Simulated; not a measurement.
Run report: SiH5ClO3, molecular dynamics (part 1 of 3)

- system: SiH5ClO3
- method: RKS CAM-B3LYP/def2-SVP

It belongs to a series of runs on one base structure; here: dynamics from the highest image of the converged band.

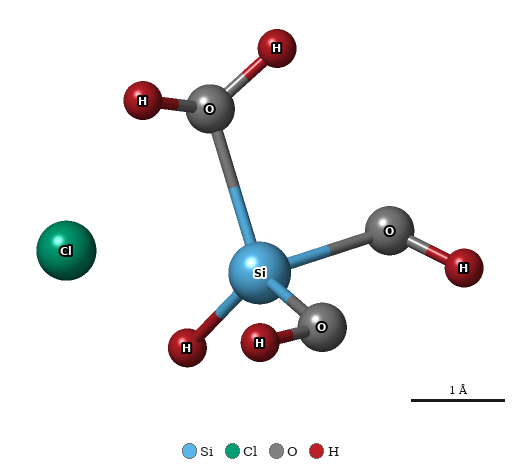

*The starting structure (ball-and-stick view, seen at a tilt).*

Bond lengths as drawn: H–O 0.96 to 1.00 Å, H–Si 1.46 Å and O–Si 1.65 to 1.85 Å.

Input file
```yaml
crystal:
  periodic: [false, false, false]
  atoms:
    - { symbol: Si, position_ang: [0.146495, 0.155396, -0.063526] }
    - { symbol: Cl, position_ang: [-1.231383, 0.386893, 2.022213] }
    - { symbol: O, position_ang: [1.515213, 0.103778, -1.029454] }
    - { symbol: H, position_ang: [1.669866, -0.750864, -1.446457] }
    - { symbol: H, position_ang: [-0.804795, 1.045498, -0.729231] }
    - { symbol: O, position_ang: [-0.087057, -1.463316, 0.140672] }
    - { symbol: H, position_ang: [-0.749776, -1.645401, 0.822501] }
    - { symbol: O, position_ang: [1.152917, 1.136091, 1.139382] }
    - { symbol: H, position_ang: [2.106413, 0.9488, 1.134469] }
    - { symbol: H, position_ang: [0.644706, 1.062725, 2.002832] }
basis:
  gaussian: { orbitals: def2-SVP }
hamiltonian:
  xc: cam_b3lyp
md:
  timestep: 0.5
  n_steps: 200
  ensemble: nve
  temperature: 300.0
  initial_velocities: maxwell_boltzmann
  seed: 3578
```

Launch command:
```bash
dft run input.yaml --threads 4 --pin off --max-ram 5120MiB --backend cpu --events-out ev --progress --plain --runs-dir out
```

The program's output
```
Engine: dft, aarch64-unknown-linux-gnu
Functional definition: CAM-B3LYP
  parameter alpha = 0.19
  parameter beta = 0.46
  parameter omega = 0.33/bohr
  parameter ac = 0.81
  exchange = (1 - alpha - beta)*b88_x + beta*b88_x_sr(omega) + alpha*exact_x + beta*exact_x_lr(omega)
  correlation = (1 - ac)*vwn5_c + ac*lyp_c
1036 factors; integrals over basis functions are off by at most 3.3e-4 eV
336 factors; integrals over basis functions are off by at most 7.6e-7 eV
mean field evaluation 1: about -26605.1336 eV, gradient 7.0e1 eV
mean field evaluation 2: about -26601.7388 eV, gradient 8.3e1 eV
mean field evaluation 4: about -26613.3676 eV, gradient 2.0e0 eV
mean field evaluation 8: about -26613.3725 eV, gradient 3.2e-2 eV
mean field -26613.37248429 eV, -978.0233996060 hartree, gradient 2.9e-5 eV, S^2 0.000000; 0 other end points of the search recorded, 0 dependent functions left out
the calculation of the forces begins
reference -26613.37259554 eV, -978.0234036943 hartree; 30, 30 occupied and 73, 73 virtual orbitals, 1036 factors
md step     0: t =     0.00 fs  T =   300.0 K  F+E_penalty+E_count = -26613.37248429 eV  E_kin = 0.310224 eV  conserved = -26613.06226029 eV  (25 SCF iters)
these checks for a lower state are left out or cut short: starts, cluster_reference, orbital_swaps, neighbouring_geometries, increment
1036 factors; integrals over basis functions are off by at most 3.3e-4 eV
336 factors; integrals over basis functions are off by at most 7.7e-7 eV
mean field evaluation 16: about -26613.3636 eV, gradient 1.3e0 eV
mean field -26613.36532917 eV, -978.0231366600 hartree, gradient 7.1e-5 eV, S^2 0.000000; 0 other end points of the search recorded, 0 dependent functions left out
the calculation of the forces begins
reference -26613.36544065 eV, -978.0231407570 hartree; 30, 30 occupied and 73, 73 virtual orbitals, 1036 factors
md step     1: t =     0.50 fs  T =   293.2 K  F+E_penalty+E_count = -26613.36532917 eV  E_kin = 0.303202 eV  conserved = -26613.06212734 eV  (26 SCF iters)
[... from here on the SCF iterations and repeated set-up lines of each step are left out, up to the last step ...]
md step     2: t =     1.00 fs  T =   275.7 K  F+E_penalty+E_count = -26613.34688179 eV  E_kin = 0.285131 eV  conserved = -26613.06175085 eV  (26 SCF iters)
md step     3: t =     1.50 fs  T =   253.1 K  F+E_penalty+E_count = -26613.32301574 eV  E_kin = 0.261728 eV  conserved = -26613.06128795 eV  (26 SCF iters)
md step     4: t =     2.00 fs  T =   232.0 K  F+E_penalty+E_count = -26613.30087391 eV  E_kin = 0.239913 eV  conserved = -26613.06096064 eV  (26 SCF iters)
md step     5: t =     2.50 fs  T =   217.2 K  F+E_penalty+E_count = -26613.28550965 eV  E_kin = 0.224593 eV  conserved = -26613.06091700 eV  (26 SCF iters)
md step     6: t =     3.00 fs  T =   209.4 K  F+E_penalty+E_count = -26613.27764541 eV  E_kin = 0.216511 eV  conserved = -26613.06113426 eV  (26 SCF iters)
md step     7: t =     3.50 fs  T =   205.6 K  F+E_penalty+E_count = -26613.27400067 eV  E_kin = 0.212556 eV  conserved = -26613.06144439 eV  (26 SCF iters)
md step     8: t =     4.00 fs  T =   201.3 K  F+E_penalty+E_count = -26613.26979916 eV  E_kin = 0.208138 eV  conserved = -26613.06166081 eV  (26 SCF iters)
md step     9: t =     4.50 fs  T =   193.3 K  F+E_penalty+E_count = -26613.26161299 eV  E_kin = 0.199925 eV  conserved = -26613.06168842 eV  (26 SCF iters)
md step    10: t =     5.00 fs  T =   181.2 K  F+E_penalty+E_count = -26613.24888328 eV  E_kin = 0.187336 eV  conserved = -26613.06154775 eV  (26 SCF iters)
md step    11: t =     5.50 fs  T =   166.7 K  F+E_penalty+E_count = -26613.23368143 eV  E_kin = 0.172349 eV  conserved = -26613.06133251 eV  (26 SCF iters)
md step    12: t =     6.00 fs  T =   152.9 K  F+E_penalty+E_count = -26613.21930146 eV  E_kin = 0.158152 eV  conserved = -26613.06114982 eV  (26 SCF iters)
md step    13: t =     6.50 fs  T =   142.6 K  F+E_penalty+E_count = -26613.20858239 eV  E_kin = 0.147502 eV  conserved = -26613.06108030 eV  (26 SCF iters)
md step    14: t =     7.00 fs  T =   136.8 K  F+E_penalty+E_count = -26613.20264403 eV  E_kin = 0.141492 eV  conserved = -26613.06115180 eV  (26 SCF iters)
md step    15: t =     7.50 fs  T =   134.5 K  F+E_penalty+E_count = -26613.20042547 eV  E_kin = 0.139089 eV  conserved = -26613.06133652 eV  (26 SCF iters)
md step    16: t =     8.00 fs  T =   133.0 K  F+E_penalty+E_count = -26613.19911973 eV  E_kin = 0.137561 eV  conserved = -26613.06155839 eV  (26 SCF iters)
md step    17: t =     8.50 fs  T =   129.3 K  F+E_penalty+E_count = -26613.19538033 eV  E_kin = 0.133666 eV  conserved = -26613.06171419 eV  (26 SCF iters)
md step    18: t =     9.00 fs  T =   121.1 K  F+E_penalty+E_count = -26613.18693632 eV  E_kin = 0.125224 eV  conserved = -26613.06171214 eV  (26 SCF iters)
md step    19: t =     9.50 fs  T =   108.8 K  F+E_penalty+E_count = -26613.17399560 eV  E_kin = 0.112475 eV  conserved = -26613.06152083 eV  (26 SCF iters)
md step    20: t =    10.00 fs  T =    95.2 K  F+E_penalty+E_count = -26613.15967841 eV  E_kin = 0.098473 eV  conserved = -26613.06120540 eV  (26 SCF iters)
md step    21: t =    10.50 fs  T =    85.2 K  F+E_penalty+E_count = -26613.14896900 eV  E_kin = 0.088058 eV  conserved = -26613.06091131 eV  (26 SCF iters)
md step    22: t =    11.00 fs  T =    82.9 K  F+E_penalty+E_count = -26613.14647222 eV  E_kin = 0.085686 eV  conserved = -26613.06078579 eV  (26 SCF iters)
md step    23: t =    11.50 fs  T =    90.2 K  F+E_penalty+E_count = -26613.15416903 eV  E_kin = 0.093281 eV  conserved = -26613.06088768 eV  (26 SCF iters)
md step    24: t =    12.00 fs  T =   105.7 K  F+E_penalty+E_count = -26613.17050114 eV  E_kin = 0.109340 eV  conserved = -26613.06116135 eV  (26 SCF iters)
md step    25: t =    12.50 fs  T =   125.4 K  F+E_penalty+E_count = -26613.19119254 eV  E_kin = 0.129708 eV  conserved = -26613.06148475 eV  (26 SCF iters)
md step    26: t =    13.00 fs  T =   144.5 K  F+E_penalty+E_count = -26613.21112195 eV  E_kin = 0.149384 eV  conserved = -26613.06173759 eV  (26 SCF iters)
md step    27: t =    13.50 fs  T =   158.9 K  F+E_penalty+E_count = -26613.22621075 eV  E_kin = 0.164365 eV  conserved = -26613.06184596 eV  (26 SCF iters)
md step    28: t =    14.00 fs  T =   167.1 K  F+E_penalty+E_count = -26613.23460417 eV  E_kin = 0.172805 eV  conserved = -26613.06179906 eV  (26 SCF iters)
md step    29: t =    14.50 fs  T =   169.4 K  F+E_penalty+E_count = -26613.23686220 eV  E_kin = 0.175218 eV  conserved = -26613.06164388 eV  (26 SCF iters)
md step    30: t =    15.00 fs  T =   168.1 K  F+E_penalty+E_count = -26613.23524276 eV  E_kin = 0.173781 eV  conserved = -26613.06146134 eV  (26 SCF iters)
md step    31: t =    15.50 fs  T =   165.5 K  F+E_penalty+E_count = -26613.23245971 eV  E_kin = 0.171130 eV  conserved = -26613.06133003 eV  (26 SCF iters)
md step    32: t =    16.00 fs  T =   163.6 K  F+E_penalty+E_count = -26613.23047450 eV  E_kin = 0.169180 eV  conserved = -26613.06129427 eV  (26 SCF iters)
md step    33: t =    16.50 fs  T =   162.9 K  F+E_penalty+E_count = -26613.22982810 eV  E_kin = 0.168484 eV  conserved = -26613.06134408 eV  (26 SCF iters)
md step    34: t =    17.00 fs  T =   162.8 K  F+E_penalty+E_count = -26613.22979197 eV  E_kin = 0.168369 eV  conserved = -26613.06142308 eV  (26 SCF iters)
md step    35: t =    17.50 fs  T =   162.3 K  F+E_penalty+E_count = -26613.22924590 eV  E_kin = 0.167792 eV  conserved = -26613.06145438 eV  (26 SCF iters)
md step    36: t =    18.00 fs  T =   161.0 K  F+E_penalty+E_count = -26613.22783783 eV  E_kin = 0.166449 eV  conserved = -26613.06138836 eV  (26 SCF iters)
md step    37: t =    18.50 fs  T =   160.0 K  F+E_penalty+E_count = -26613.22668987 eV  E_kin = 0.165441 eV  conserved = -26613.06124930 eV  (26 SCF iters)
md step    38: t =    19.00 fs  T =   161.3 K  F+E_penalty+E_count = -26613.22797336 eV  E_kin = 0.166833 eV  conserved = -26613.06114079 eV  (26 SCF iters)
md step    39: t =    19.50 fs  T =   166.5 K  F+E_penalty+E_count = -26613.23332524 eV  E_kin = 0.172145 eV  conserved = -26613.06118015 eV  (26 SCF iters)
md step    40: t =    20.00 fs  T =   174.8 K  F+E_penalty+E_count = -26613.24211141 eV  E_kin = 0.180715 eV  conserved = -26613.06139687 eV  (26 SCF iters)
md step    41: t =    20.50 fs  T =   183.1 K  F+E_penalty+E_count = -26613.25101124 eV  E_kin = 0.189317 eV  conserved = -26613.06169383 eV  (26 SCF iters)
md step    42: t =    21.00 fs  T =   187.2 K  F+E_penalty+E_count = -26613.25549499 eV  E_kin = 0.193584 eV  conserved = -26613.06191089 eV  (26 SCF iters)
md step    43: t =    21.50 fs  T =   184.0 K  F+E_penalty+E_count = -26613.25222744 eV  E_kin = 0.190289 eV  conserved = -26613.06193840 eV  (26 SCF iters)
md step    44: t =    22.00 fs  T =   173.1 K  F+E_penalty+E_count = -26613.24075600 eV  E_kin = 0.178982 eV  conserved = -26613.06177441 eV  (26 SCF iters)
md step    45: t =    22.50 fs  T =   156.8 K  F+E_penalty+E_count = -26613.22360002 eV  E_kin = 0.162100 eV  conserved = -26613.06150045 eV  (26 SCF iters)
md step    46: t =    23.00 fs  T =   139.1 K  F+E_penalty+E_count = -26613.20503886 eV  E_kin = 0.143817 eV  conserved = -26613.06122209 eV  (26 SCF iters)
md step    47: t =    23.50 fs  T =   124.2 K  F+E_penalty+E_count = -26613.18946880 eV  E_kin = 0.128445 eV  conserved = -26613.06102414 eV  (26 SCF iters)
md step    48: t =    24.00 fs  T =   115.2 K  F+E_penalty+E_count = -26613.18003391 eV  E_kin = 0.119078 eV  conserved = -26613.06095583 eV  (26 SCF iters)
md step    49: t =    24.50 fs  T =   112.9 K  F+E_penalty+E_count = -26613.17781836 eV  E_kin = 0.116789 eV  conserved = -26613.06102941 eV  (26 SCF iters)
md step    50: t =    25.00 fs  T =   116.5 K  F+E_penalty+E_count = -26613.18166214 eV  E_kin = 0.120446 eV  conserved = -26613.06121607 eV  (26 SCF iters)
md step    51: t =    25.50 fs  T =   123.0 K  F+E_penalty+E_count = -26613.18865536 eV  E_kin = 0.127212 eV  conserved = -26613.06144297 eV  (26 SCF iters)
md step    52: t =    26.00 fs  T =   129.3 K  F+E_penalty+E_count = -26613.19531999 eV  E_kin = 0.133712 eV  conserved = -26613.06160753 eV  (26 SCF iters)
md step    53: t =    26.50 fs  T =   133.0 K  F+E_penalty+E_count = -26613.19920417 eV  E_kin = 0.137582 eV  conserved = -26613.06162204 eV  (26 SCF iters)
md step    54: t =    27.00 fs  T =   134.1 K  F+E_penalty+E_count = -26613.20017933 eV  E_kin = 0.138704 eV  conserved = -26613.06147549 eV  (26 SCF iters)
md step    55: t =    27.50 fs  T =   134.7 K  F+E_penalty+E_count = -26613.20053282 eV  E_kin = 0.139269 eV  conserved = -26613.06126426 eV  (26 SCF iters)
md step    56: t =    28.00 fs  T =   137.6 K  F+E_penalty+E_count = -26613.20345696 eV  E_kin = 0.142313 eV  conserved = -26613.06114353 eV  (26 SCF iters)
md step    57: t =    28.50 fs  T =   144.6 K  F+E_penalty+E_count = -26613.21071304 eV  E_kin = 0.149500 eV  conserved = -26613.06121341 eV  (26 SCF iters)
md step    58: t =    29.00 fs  T =   154.4 K  F+E_penalty+E_count = -26613.22114766 eV  E_kin = 0.159709 eV  conserved = -26613.06143855 eV  (26 SCF iters)
md step    59: t =    29.50 fs  T =   164.0 K  F+E_penalty+E_count = -26613.23122058 eV  E_kin = 0.169539 eV  conserved = -26613.06168165 eV  (26 SCF iters)
md step    60: t =    30.00 fs  T =   169.5 K  F+E_penalty+E_count = -26613.23707661 eV  E_kin = 0.175268 eV  conserved = -26613.06180878 eV  (26 SCF iters)
md step    61: t =    30.50 fs  T =   169.1 K  F+E_penalty+E_count = -26613.23662959 eV  E_kin = 0.174869 eV  conserved = -26613.06176065 eV  (26 SCF iters)
md step    62: t =    31.00 fs  T =   163.4 K  F+E_penalty+E_count = -26613.23052200 eV  E_kin = 0.168961 eV  conserved = -26613.06156130 eV  (26 SCF iters)
md step    63: t =    31.50 fs  T =   155.2 K  F+E_penalty+E_count = -26613.22181074 eV  E_kin = 0.160529 eV  conserved = -26613.06128213 eV  (26 SCF iters)
md step    64: t =    32.00 fs  T =   148.7 K  F+E_penalty+E_count = -26613.21483471 eV  E_kin = 0.153817 eV  conserved = -26613.06101794 eV  (26 SCF iters)
md step    65: t =    32.50 fs  T =   147.8 K  F+E_penalty+E_count = -26613.21368856 eV  E_kin = 0.152821 eV  conserved = -26613.06086760 eV  (26 SCF iters)
md step    66: t =    33.00 fs  T =   154.5 K  F+E_penalty+E_count = -26613.22065289 eV  E_kin = 0.159746 eV  conserved = -26613.06090677 eV  (26 SCF iters)
md step    67: t =    33.50 fs  T =   168.2 K  F+E_penalty+E_count = -26613.23504248 eV  E_kin = 0.173894 eV  conserved = -26613.06114814 eV  (26 SCF iters)
md step    68: t =    34.00 fs  T =   185.2 K  F+E_penalty+E_count = -26613.25306890 eV  E_kin = 0.191554 eV  conserved = -26613.06151478 eV  (26 SCF iters)
md step    69: t =    34.50 fs  T =   200.4 K  F+E_penalty+E_count = -26613.26907849 eV  E_kin = 0.207221 eV  conserved = -26613.06185756 eV  (26 SCF iters)
md step    70: t =    35.00 fs  T =   208.7 K  F+E_penalty+E_count = -26613.27785240 eV  E_kin = 0.215826 eV  conserved = -26613.06202637 eV  (26 SCF iters)
md step    71: t =    35.50 fs  T =   207.9 K  F+E_penalty+E_count = -26613.27689897 eV  E_kin = 0.214946 eV  conserved = -26613.06195276 eV  (26 SCF iters)
md step    72: t =    36.00 fs  T =   199.0 K  F+E_penalty+E_count = -26613.26745181 eV  E_kin = 0.205752 eV  conserved = -26613.06169964 eV  (26 SCF iters)
md step    73: t =    36.50 fs  T =   185.7 K  F+E_penalty+E_count = -26613.25348538 eV  E_kin = 0.192061 eV  conserved = -26613.06142393 eV  (26 SCF iters)
md step    74: t =    37.00 fs  T =   172.2 K  F+E_penalty+E_count = -26613.23935186 eV  E_kin = 0.178089 eV  conserved = -26613.06126295 eV  (26 SCF iters)
md step    75: t =    37.50 fs  T =   161.0 K  F+E_penalty+E_count = -26613.22769038 eV  E_kin = 0.166446 eV  conserved = -26613.06124402 eV  (26 SCF iters)
md step    76: t =    38.00 fs  T =   152.5 K  F+E_penalty+E_count = -26613.21895410 eV  E_kin = 0.157660 eV  conserved = -26613.06129455 eV  (26 SCF iters)
md step    77: t =    38.50 fs  T =   146.1 K  F+E_penalty+E_count = -26613.21243434 eV  E_kin = 0.151103 eV  conserved = -26613.06133109 eV  (26 SCF iters)
md step    78: t =    39.00 fs  T =   141.4 K  F+E_penalty+E_count = -26613.20751648 eV  E_kin = 0.146189 eV  conserved = -26613.06132749 eV  (26 SCF iters)
md step    79: t =    39.50 fs  T =   138.1 K  F+E_penalty+E_count = -26613.20414808 eV  E_kin = 0.142838 eV  conserved = -26613.06131009 eV  (26 SCF iters)
md step    80: t =    40.00 fs  T =   136.6 K  F+E_penalty+E_count = -26613.20252293 eV  E_kin = 0.141211 eV  conserved = -26613.06131199 eV  (26 SCF iters)
md step    81: t =    40.50 fs  T =   136.6 K  F+E_penalty+E_count = -26613.20261353 eV  E_kin = 0.141274 eV  conserved = -26613.06133919 eV  (26 SCF iters)
md step    82: t =    41.00 fs  T =   138.0 K  F+E_penalty+E_count = -26613.20404905 eV  E_kin = 0.142675 eV  conserved = -26613.06137410 eV  (26 SCF iters)
md step    83: t =    41.50 fs  T =   140.1 K  F+E_penalty+E_count = -26613.20632648 eV  E_kin = 0.144925 eV  conserved = -26613.06140118 eV  (26 SCF iters)
md step    84: t =    42.00 fs  T =   142.7 K  F+E_penalty+E_count = -26613.20899938 eV  E_kin = 0.147571 eV  conserved = -26613.06142873 eV  (26 SCF iters)
md step    85: t =    42.50 fs  T =   145.1 K  F+E_penalty+E_count = -26613.21155109 eV  E_kin = 0.150070 eV  conserved = -26613.06148105 eV  (26 SCF iters)
md step    86: t =    43.00 fs  T =   146.5 K  F+E_penalty+E_count = -26613.21307868 eV  E_kin = 0.151516 eV  conserved = -26613.06156229 eV  (26 SCF iters)
md step    87: t =    43.50 fs  T =   145.7 K  F+E_penalty+E_count = -26613.21230028 eV  E_kin = 0.150673 eV  conserved = -26613.06162704 eV  (26 SCF iters)
md step    88: t =    44.00 fs  T =   141.8 K  F+E_penalty+E_count = -26613.20826271 eV  E_kin = 0.146659 eV  conserved = -26613.06160358 eV  (26 SCF iters)
```

Time and hardware: the CAM-B3LYP/def2-SVP dynamics run behind this (10 atoms in its input) took 4.4 min (wall time) on 4 threads of Arm Neoverse V2, with a peak memory of 0.27 GiB. The host was shared with other jobs. The program was a development build.
